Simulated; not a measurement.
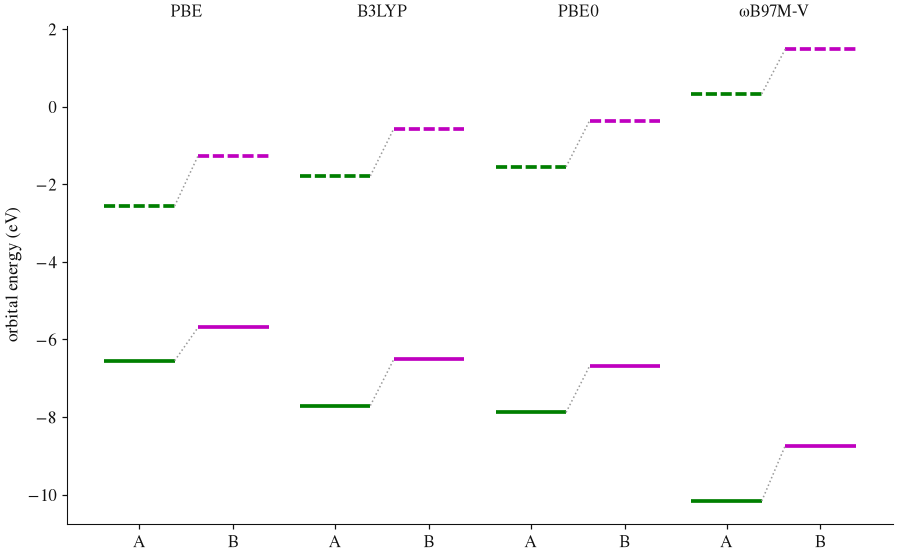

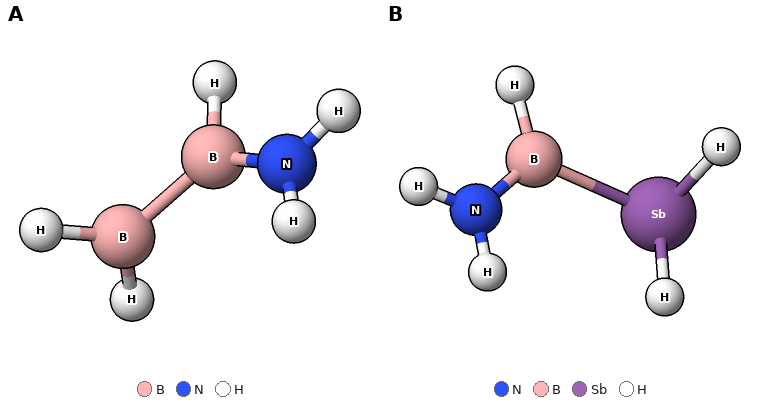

One change: A, B₂NH₅ (SMILES BBN), becomes B, BSbNH₅ (SMILES N[BH][SbH2]). BH₂ on B is replaced by SbH₂. HOMO (solid) and LUMO (dashed) computed in def2-TZVPP at PBE0-D4/def2-TZVP geometries, both minima by their frequencies, gas phase. Empty levels above zero depend strongly on the basis.

> What does the change do to HOMO and LUMO?

PBE: the HOMO rises by 0.86 eV, the LUMO rises by 1.30 eV, and the separation goes from 3.99 to 4.42 eV. B3LYP: the HOMO rises by 1.20 eV, the LUMO rises by 1.22 eV, and the separation goes from 5.92 to 5.94 eV. PBE0: the HOMO rises by 1.19 eV, the LUMO rises by 1.19 eV, and the separation goes from 6.33 to 6.32 eV. ωB97M-V: the HOMO rises by 1.43 eV, the LUMO rises by 1.16 eV, and the separation goes from 10.49 to 10.22 eV.

> Do the functionals agree on the effect?

They agree on the direction for both levels; the HOMO shift lies between 0.86 and 1.43 eV and the LUMO shift between 1.16 and 1.30 eV, while the separations themselves differ by up to 6.5 eV between functionals.

Known limits of this run: core potentials past krypton; spin-orbit coupling is left out, and with Sb it can shift these values.
